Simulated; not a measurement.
**Single-point calculation, with input and output: Na**

Na (1 atom in the cell), computed with DFT r2SCAN, scalar-relativistic, plane waves, PAW, no spin polarisation.

Figures and captions count atoms from 1; the log counts them from 0 in places.

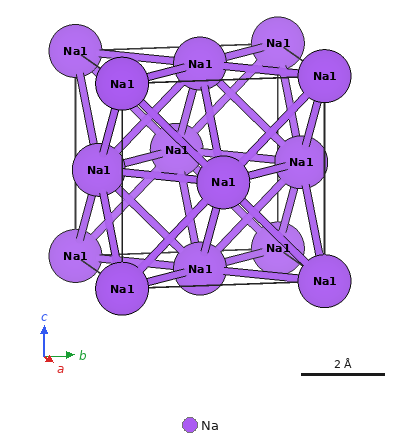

**Figure 1.** The structure as given in the input (ball-and-stick view of the cell 4 times as large as that of the calculation, set on its symmetry axes, seen slightly off an axis; atoms are numbered from 1 in the order of the input). Near neighbours in the crystal (not all of them lie inside the picture): Na has 12 Na at 3.55 Å.

Input file:
```yaml
crystal:
  lattice:
    - [0.0, 2.511259163, 2.511259163]
    - [2.511259163, 0.0, 2.511259163]
    - [2.511259163, 2.511259163, 0.0]
  atoms:
    - { symbol: Na, position: [0.0, 0.0, 0.0] }
basis:
  ecutwfc: 500
  ecutrho_ratio: 4
kpoints:
  mp_grid: { grid: [16, 16, 16] }
hamiltonian:
  xc: r2scan
scf:
  occupations: { method: gaussian, width: 0.05 }
output:
  forces: true
  stress: true
  eigenvalues: true
```

Command:
```bash
dft run input.yaml --threads 1 --pin off --max-ram 2560MiB --backend cpu --events-out ev --progress --plain --runs-dir out
```

Log:
```
Engine: dft, x86_64-unknown-linux-gnu
Pseudopotentials: kind: paw
Pseudopotential: Na, paw, valence charge 9, recommended cutoff 500 eV (meta_gga), Na.paw
Functional definition: r2SCAN
  parameter k0 = 0.174
  parameter k1 = 0.065
  parameter a1 = 4.9479
  exchange = r2scan_x(k0 = k0, k1 = k1, a1 = a1)
  correlation = r2scan_c
Crystal: 1 atoms, lattice volume = 31.674 Å³
Basis set: ecut = 500 eV, 821 PW (Γ), exchange–correlation on 108×108×108 points (64 copies of the dense FFT grid, shifted against one another)
Bands: 9, of which v1, the nominal top of the filled ones, is band 5 counted from 1 (4 counted from 0)
Symmetry: 48 space group operations
Space group: Fm-3m (ITA 225), of the structure as read, at distance tolerance 3.2e-5 Å
k-points: 145 of 4096
Non-local potential: Na, projectors of the file, l = 0: 3, l = 1: 2, l = 2: 1
PAW form: soft (Blöchl's): semilocal exchange-correlation on the pseudo side does not see the compensation charge
PAW frozen core: Na, regenerated for the run's functional (the file was generated under x = pbe(κ = 0.804, μ = 0.2195149727645171), c = pbe(β = 0.06672455060314922))
PAW one-centre angular grid: Na, 302 points (default); XC on 339 of its mesh's 2595 points in the sphere
Initial density: superposition of atomic densities (neutral atoms: chi_scale 0, normalization atom), corrected by the library's trained network
Initial wavefunctions: pseudopotential atomic-orbital guess
Functional: x = r2scan, c = r2scan; τ floored in thin density (d = 2e-4 eV/Å³)
SCF iter   1: F=—  HF=-1488.589161 eV  |F-HF|=—  |Δ(HF+E_count)|=         —  Δρ=7.88e-3  dr2=8.60e-3  dr2_τ=1.43e-4  ethr=1.77e-3  ⟨swp⟩=5.4  Hψ=8773  notcnv=0
preconditioner: auto → none  [insulator: Δε(μ)=0.125 eV  Ē_g=9.264 eV  σ=0.050 eV  W_gap=0.54  n_scr=8 (ndim 8)  ℏωp=6.6 eV  f_vac=0.000  D(μ)=0.53/eV (n_scr^D=0)  ε∞_Penn≈1.5]
SCF iter   2: F=—  HF=-1488.585275 eV  |F-HF|=—  |Δ(HF+E_count)|=   3.89e-3  Δρ=1.50e-3  dr2=3.27e-4  dr2_τ=2.30e-4  ethr=9.56e-5  ⟨swp⟩=2.0  Hψ=3709  notcnv=0  defer=61
SCF iter   3: F=—  HF=-1488.585587 eV  |F-HF|=—  |Δ(HF+E_count)|=   3.12e-4  Δρ=4.59e-4  dr2=2.48e-5  dr2_τ=8.05e-6  ethr=3.63e-6  ⟨swp⟩=2.0  Hψ=1903  notcnv=0  defer=61
SCF iter   4: F=—  HF=-1488.585639 eV  |F-HF|=—  |Δ(HF+E_count)|=   5.16e-5  Δρ=1.35e-5  dr2=2.14e-8  dr2_τ=8.23e-9  ethr=2.75e-7  ⟨swp⟩=2.5  Hψ=1904  notcnv=0  defer=61
iter 5 did not close the SCF: its close was put off for the readings that it lacked (scf_convergence_deferred on its scf_iter line)
SCF iter   5: F=-1488.585639 eV  HF=-1488.585639 eV  |F-HF|=1.31e-9  |Δ(HF+E_count)|=   6.17e-8  Δρ=2.46e-6  dr2=6.15e-10  dr2_τ=3.35e-10  ethr=2.38e-10  ⟨swp⟩=2.0  Hψ=1904  notcnv=0  defer=61
SCF iter   6: F=-1488.585639 eV  HF=-1488.585639 eV  |F-HF|=1.82e-12  |Δ(HF+E_count)|=   1.51e-9  Δρ=1.25e-7  dr2=3.45e-12  dr2_τ=1.67e-13  ethr=6.84e-12  ⟨swp⟩=2.7  Hψ=4438  notcnv=0
SCF 1 converged in 6 iterations: F = -1488.585639 eV  dr2 = 3.45e-12
  greatest PAW one-centre occupation: 1.000 electrons in one spin orbital (limit 2), on the Na atom at site 0 (counted from 0), in its partial waves of l = 0
```

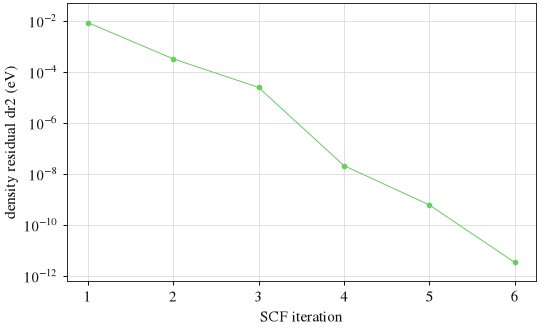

**Figure 2.** Convergence of the self-consistent field: density residual dr2 against the SCF iteration. The residual falls at every step.

```
SCF converged after 6 iterations
Free energy (F): -1488.585639 eV
Harris-Foulkes:  -1488.585639 eV  (|F-HF|=1.82e-12)
Internal energy: -1488.584978 eV  (E = F + TS)
E sigma→0 (E₀):  -1488.585308 eV
Entropy (-TS):   -0.000661 eV (-0.661 meV/atom)
Fermi energy:    2.470695 eV
--- Per-component energies (eV) ---
  E_band       = -244.843735
  E_kinetic    = 120.536965
  E_local      = -1398.817814  (includes V_loc(G=0)·N_el)
  E_nonlocal   = 116.036694
  E_hartree    = 509.780160
  E_xc         = -35.998173
  E_vxc        = -54.081885  (∫ρ·V_xc dr)
  E_paw        = -267.729001  (= ΣΔE_a)
  E_vpaw       = -52.872573  (= ΣTr[D̂ρ^β])
  E_aug_tail   = -0.000000  (compensation charges beyond the density's cutoff)
  E_vtau       = 4.794504  (kinetic-family band-sum trace: ∫τ·v_τ [+ j·A + Jᵃ·Aᵃ] dr)
  E_ewald      = -532.367541
  E_core_change = -0.026267  (= ΣΔE_core)
  E_smearing   = -0.000661  (= −TS)
  E_closure    = 0.000000  (closes the sum)
  Σ components = -1488.585639   (vs F -1488.585639, Δ=0.00e0)
--- Forces (eV/Å), atoms counted from 1 ---
  atom   1  Na     0.00000000     0.00000000    -0.00000000
  max |Σ_I F_I| component: 2.05e-33 eV/Å
--- Stress (GPa, compression-positive) ---
        1.836814       0.000000       0.000000
        0.000000       1.836814       0.000000
       -0.000000      -0.000000       1.836814
  P = ⅓ Tr σ = 1.8368 GPa (18.368 kbar)
--- Band table (eV; the first three rows and the last of 145) ---
  k-point 0: bands = ["-52.9202", "-23.3062", "-23.3062", "-23.3062", "-1.3663", "15.4508", "15.4508", "15.4508", "16.6838"]
  k-point 1: bands = ["-52.9200", "-23.3086", "-23.3065", "-23.3065", "-1.2889", "14.2069", "15.3354", "15.3354", "17.0786"]
  k-point 2: bands = ["-52.9196", "-23.3155", "-23.3074", "-23.3074", "-1.0575", "12.4433", "15.0811", "15.0811", "16.7712"]
  k-point 144: bands = ["-52.9150", "-23.3465", "-23.3465", "-23.3291", "5.9249", "5.9481", "5.9481", "8.6831", "17.8625"]
```

Summary:

| quantity | value |
| --- | --- |
| outcome | converged |
| space group (tolerance 0.01 Å) | Fm-3m (225) |
| electrons treated | 9 |
| free energy | −1488.5856 eV |
| Fermi energy | 2.471 eV |
| gap on the k-point mesh | none (metallic) |
| pressure | 1.84 GPa |
| largest force (length of the vector) | under 0.001 eV/Å |
| hardware | 1 thread of Intel Xeon @ 2.50GHz (Skylake/Cascade Lake), 189 GiB of memory available, shared host |
| wall time | 9.5 s |
| peak memory | 0.41 GiB |
